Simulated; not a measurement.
# SiC (F-43m): C_i (4-fold void), q = −1, part 2 of 2

Wanted: the geometry of C_i (4-fold void) at charge −1 in SiC (F-43m), and the states that it brings. We take a cell of 54 host atoms with 1 C put in.

Plane-wave PAW DFT, r2SCAN; relaxation and single points of a defect supercell at fixed charge in a uniform background.

So far. Step 2 (Relaxing the atoms, r2SCAN): Among the atoms that came to bonding distance: C34–C55 1.39 Å (from 2.18).

## 3. Single point

Level of this step: plane-wave PAW DFT, r2SCAN; single point of a charged defect supercell on the structure relaxed with r2SCAN; PAW set soft_1.

This run also reports how far each state near the gap is spread, and the spin density at the nuclei.

Input file qm1_M1.point/input.yaml:

```yaml
crystal:
  checkpoint: "../qm1_M1.relax.run"
  host: checkpoint
total_charge: -1
basis:
  ecutwfc: 500
  xc_grid: 2
hamiltonian:
  xc: r2scan
  pseudopotentials: { kind: paw, paw: { folder: soft_1 } }
kpoints:
  mp_grid: { grid: [2, 2, 2], shift: [0.5, 0.5, 0.5] }
magnetization:
  spin_polarized: true
  initial_magnetization: 1
  spin_locking: { lock_magnetization: hard }
scf:
  occupations: { method: fixed }
  max_iter: 100
output:
  forces: true
  eigenvalues: true
  charged_corrections:
    epsilon: 7.06
    static_epsilon: 10.43
    defect_position: [0.25, 0.916667, 0.25]
  eigenstates: { localisation: true }
  populations: true
  efg: {}
checkpoint:
  read: "../qm1_M1.relax.run"
  write: "../qm1_M1.point.run"
  compress: false
  write_wavefunctions: false
  write_every: 100000
```

The run is started by

```sh
$ dft run input.yaml --threads 4 --pin off --max-ram 7536MiB --backend cpu --events-out ev --progress --plain --runs-dir out
```

Numbers of over 12 decimals in the logs are rounded to 6 here.

The log of the run:

```text
[...]
crystal.checkpoint: the structure is that of <dir>, a `relax` run, at its step 16: its result, under r2scan at a charge of -1 e; 55 atoms read, 0 with a starting moment; crystal.structure_sha256 for this input is
[...]
Crystal: 55 atoms, lattice volume = 558.142 Å³
Basis set: ecut = 500 eV, 14163 PW (Γ), exchange–correlation on 144×144×144 points (8 copies of the dense FFT grid, shifted against one another)
Bands: 166, of which v1, the nominal top of the filled ones, is band 111 counted from 1 (110 counted from 0)
Symmetry: 1 space group operations
[...]
k-points: 4 of 8 (time reversal used)
[...]
Stability of the state it starts from, as read at its close in the collinear treatment: not read, because the mixer in use, unlike msr1, does not test its closes by its own steps (another_mixer); its run was given moments
Starting moments: Σ|m| = 1 μB on 55 of 55 sites; this step starts from the density that it was given
[...]
SCF iter   1: F=—  HF=-24299.001795 eV  |F-HF|=—  |Δ(HF+E_count)|=         —  Δρ=5.17e-7 (↑5.17e-7 ↓5.14e-7)  dr2=4.69e-9  dr2_τ=2.31e-11  dr2_m=4.60e-12  M=1.000 μB ∫|m|=1.148 μB  β_m=1.20  ethr=6.75e-12  ⟨swp⟩=3.5  Hψ=3106  notcnv=0
[...]
SCF iter   2: F=-24299.001795 eV  HF=-24299.001795 eV  |F-HF|=1.38e-9  |Δ(HF+E_count)|=   1.06e-9  Δρ=3.91e-7 (↑3.90e-7 ↓3.91e-7)  dr2=2.62e-9  dr2_τ=1.27e-11  dr2_m=3.88e-13  M=1.000 μB ∫|m|=1.148 μB  ethr=2.12e-12  ⟨swp⟩=2.0  Hψ=2244  notcnv=0
SCF 1 converged in 2 iterations: F = -24299.001795 eV  dr2 = 2.62e-9
[...]
this state was not tested for a lower state beside it, because the mixer in use, unlike msr1, does not test its closes by its own steps (another_mixer; see scf.mixing.algorithm and scf.lower_state_search)
SCF converged after 2 iterations
Magnetization: 1.0000 μB (111.0000 up, 110.0000 down)
Absolute magnetization: 1.1511 μB (∫|ρ↑−ρ↓|, with the PAW one-centre terms)
[...]
Per-site moments (μB) at R_I (Å): [(0.000313059, 0.778164), (-0.00053227, 0.778716), (0.00111305, 0.778716), [... 52 left out ...]
Free energy (F): -24299.001795 eV
[...]
Internal energy: -24299.001795 eV  (E = F + TS)
E sigma→0 (E₀):  -24299.001795 eV
Fermi energy:    11.473375 (↑ 11.473375, ↓ 10.973035) eV
[...]
--- Forces (eV/Å), atoms counted from 1 ---
  atom   1  Si     0.00669442    -0.00192796     0.00549540
  atom   2  C     -0.00252430     0.00103722    -0.00179447
  atom   3  Si    -0.00197633    -0.00246231     0.00709932
  atom   4  C      0.00218002     0.00374030    -0.00431868
  [... 11 atoms left out ...]
  atom  16  C      0.00042602    -0.00063191    -0.00238624
  [... 2 atoms left out ...]
  atom  19  Si     0.00494982    -0.00211977     0.00050898
  atom  20  C     -0.00049042    -0.00060893    -0.00203563
  atom  21  Si    -0.00263521    -0.00994211     0.00517699
  [... 10 atoms left out ...]
  atom  32  C      0.00167247    -0.00026800     0.00415675
  atom  33  Si     0.00001582     0.00416763    -0.00142545
  [... 21 atoms left out ...]
  atom  55  C      0.01644140    -0.00626096     0.01026019
  max |Σ_I F_I| component: 2.49e-3 eV/Å
--- PAW observables at the nuclei: V_zz in 10²¹ V/m², potentials from the cell's mean, atoms counted from 1 ---
  [... 2 lines on atoms farther from the defect left out ...]
  atom   2  C  V_zz =    -0.142769   η = 0.5681   by run symmetry: allowed
            electrostatic potential = -418.573790 V   contact ρ = 865.464811 e/Å³   contact ρ_s (e/Å³): all electrons +0.000028, valence -0.000719
  atom   3  Si V_zz =    +0.847614   η = 0.5934   by run symmetry: allowed
[...]
atom   4  C  V_zz =    +0.352539   η = 0.9035   by run symmetry: allowed
[...]
atom  16  C  V_zz =    -1.467636   η = 0.5686   by run symmetry: allowed
[...]
atom  19  Si V_zz =    +0.864548   η = 0.6033   by run symmetry: allowed
[...]
atom  20  C  V_zz =    +0.367648   η = 0.8865   by run symmetry: allowed
[...]
atom  21  Si V_zz =    -2.689273   η = 0.4632   by run symmetry: allowed
[...]
atom  32  C  V_zz =    -1.485174   η = 0.5638   by run symmetry: allowed
[...]
atom  33  Si V_zz =    -3.934151   η = 0.0739   by run symmetry: allowed
[...]
atom  55  C  V_zz =    +2.791490   η = 0.2414   by run symmetry: allowed
[...]
--- Charged-cell corrections in eV (Makov–Payne, q = -1.000 e, ε = 7.060 of the electrons, 10.430 with the ions) ---
[...]
E_corr1          = +0.357746  (monopole, q²α_M/2εL)
  F Makov-Payne    = n/a  (the rows are of the electrons' constant alone; dft place-levels tells what screens the charge)
[...]
--- Band table (eV; the first three rows and the last of 8) ---
[...]
[... further k-points left out ...]
--- Löwdin populations: 55 sites ---
  site symbol       q [e]    m [muB]
     0     Si      2.9631     0.0018
     1      C      4.9741    -0.0006
     2     Si      2.9460     0.0004
     3      C      4.9784     0.0035
  [... 11 atoms left out ...]
    15      C      4.9816     0.0427
  [... 2 atoms left out ...]
    18     Si      2.9458     0.0004
    19      C      4.9783     0.0040
    20     Si      2.8760    -0.0106
  [... 10 atoms left out ...]
    31      C      4.9808     0.0414
    32     Si      2.9545    -0.0267
  [... 21 atoms left out ...]
    54      C      4.5865     0.6981
  spilling = 0.010881 (of n_electrons = 221.000000)
```

Run time: 57 s. Hardware: 4 threads of Arm Neoverse V1, shared host; peak memory 2.7 GiB.

From eigenstates.tsv, first k-point; energies on the run's zero. The participation number counts the atoms that a state is spread over, of 55; bands count from 0.

```
spin  band  energy (eV)  occupation  participation  largest share on  share
down   104        8.770        1.00           40.1               C42   0.05
down   105        8.774        1.00           41.4               C42   0.04
down   106        9.217        1.00           29.7               C55   0.08
down   107        9.324        1.00           40.3               C40   0.04
down   108        9.354        1.00           28.2               C55   0.09
down   109       10.782        1.00            8.6               C34   0.23
down   110       12.149        0.00           45.8              Si33   0.06
down   111       12.331        0.00           50.1              Si13   0.03
down   112       12.544        0.00           47.4              Si13   0.04
down   113       12.875        0.00           20.1               C55   0.19
down   114       12.882        0.00           47.8              Si33   0.04
  up   105        8.758        1.00           40.5               C42   0.05
  up   106        9.127        1.00           18.4               C55   0.13
  up   107        9.298        1.00           41.1               C24   0.04
  up   108        9.302        1.00           41.4               C32   0.04
  up   109       10.633        1.00            8.3               C34   0.25
  up   110       11.381        1.00            4.8               C55   0.43
  up   111       12.132        0.00           45.6              Si33   0.06
  up   112       12.366        0.00           50.5              Si25   0.03
  up   113       12.526        0.00           47.5              Si13   0.04
  up   114       12.872        0.00           46.9              Si33   0.05
  up   115       13.090        0.00           52.0              Si23   0.03
```

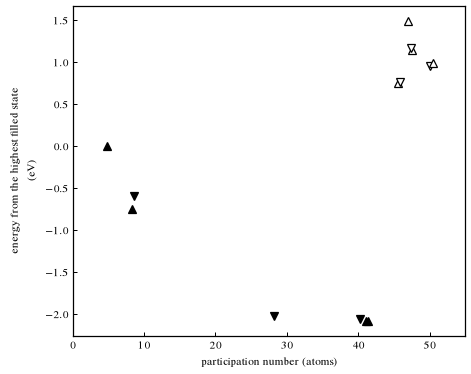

States next to the filling edge at the first k-point: energy against spread. Filled marks are occupied, open marks empty; triangles up and down are the spins.

Under r2SCAN at the first k-point of a 2×2×2 shifted mesh, the highest filled state is spin up, spread over 5 of 55 atoms, and the lowest empty one, 0.75 eV above it, is spin up, spread over 46 of 55 atoms.

Valence electrons by atom (Löwdin), nearest atoms first, with the excess over far atoms of the same element, which can also hold differences between inequivalent host sites (the log counts sites from 0):

```
atom  distance from the centre (Å)  electrons  excess
 C55                          1.31      4.586  -0.399
Si19                          1.87      2.946  -0.013
 Si3                          1.88      2.946  -0.013
Si21                          1.89      2.876  -0.083
Si33                          2.02      2.955  -0.005
  C2                          2.19      4.974  -0.011
 C20                          2.22      4.978  -0.007
  C4                          2.23      4.978  -0.007
```

The largest moments in the atoms' spheres: C55 0.23, C16 0.03, C32 0.03, C34 0.02, Si35 0.02, Si51 0.02 μB.

Isotropic hyperfine couplings from the contact spin densities (Fermi contact term with core polarisation, no dipolar part), the largest:

```
atom  isotope  distance from the centre (Å)  contact spin density (e/Å³)  A (MHz)
Si35     29Si                          3.68                        0.858   -113.0
Si51     29Si                          3.68                        0.832   -109.6
 C55      13C                          1.31                        0.584     97.4
 C16      13C                          2.29                        0.284     47.2
 C32      13C                          2.29                        0.277     46.1
Si33     29Si                          2.02                       -0.276     36.3
 C52      13C                          4.84                        0.133     22.1
 C36      13C                          4.83                        0.125     20.8
Si31     29Si                          3.67                        0.144    -18.9
Si15     29Si                          3.67                        0.141    -18.6
```

## 4. Summary of results

- charge: −1
- total moment: 1.00 μB, locked in the input
- energy gained in the first finished relaxation of this state as set up: 5.19 eV, from the start as set up
- largest displacement from the places given at the start: 1.31 Å
- neighbours of C55: C 1.39, Si 1.68, Si 1.84, C 2.54, C 2.55, Si 2.59, Si 2.60 Å
- highest filled state at the first k-point: spin up, spread over 5 of 55 atoms
- lowest empty state at the first k-point: 0.75 eV above it, spin up, spread over 46 of 55 atoms
- largest contact hyperfine coupling: -113 MHz (29Si, Si35)

**Reading.** At charge −1 the cell relaxes by 5.19 eV from its start (a figure that depends in part on that start) in its first finished relaxation; after the last one (r2SCAN) atoms stand up to 1.31 Å from the places given at the start; at the first k-point the highest filled state is spread over 5 of 55 atoms and the lowest empty one lies 0.75 eV above it. The energy fell by 5.191 eV from the randomly displaced start; against the sites as typed, C55 ends farthest off, by 1.31 Å, once the mean shift is taken out. C55 ends 1.31 Å from where it was put, so the defect's name tells the start alone. Keep in mind: r2SCAN makes the gap too small and tends to spread out bound carriers.

[Logs are printed without paths, hosts, clocks, repeated set-up lines and the standing remarks that a program may print on its own settings, such as how far it seeks lower states.]

[Hosts, paths, dates, database ids (printed as entryN), source tags and the programs' standing remarks are cut or masked in the printed files.]

[A defect's name tells the site on which it was built; relaxed atoms can leave that site.]

[For some hosts the program warned that the k-mesh of the response run may be too coarse for force constants and the static dielectric constant; such warnings are not shown here.]
